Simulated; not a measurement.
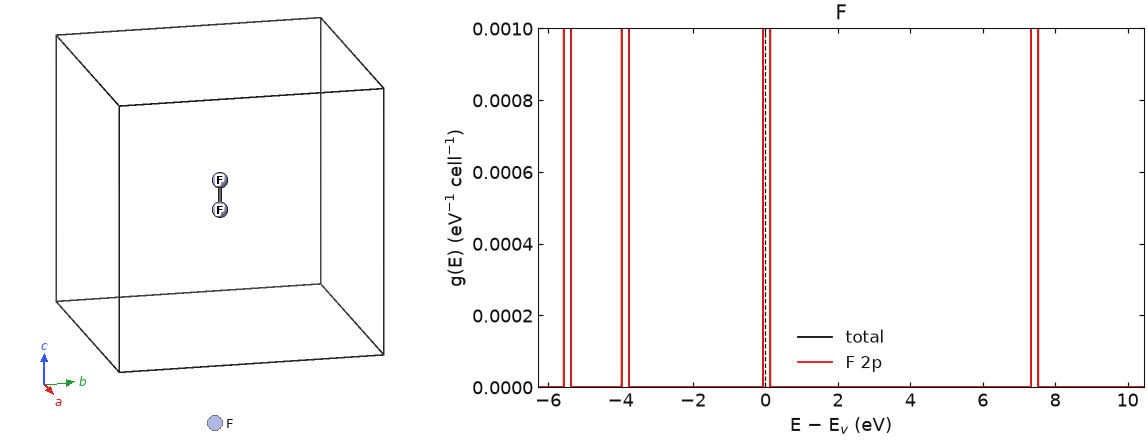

Density of states of F (molecule), 2 atoms in the cell, molecule type, beside the structure. DFT HSE06, scalar-relativistic, plane waves, PAW, no spin polarisation, one k point, Γ, Gaussian smearing of 0.01 eV. Energies are counted from the top of the valence band. The partial curves are projected on Löwdin-orthogonalised atomic shells.

There is a gap; over the k points computed it is 7.46 eV. By projected weight, the top eV of the valence band is F 2p almost alone.

Run time: the HSE06 single point behind this (2 atoms in its input) needed 6.9 s on 4 threads (processor not recorded). The program was a development build.
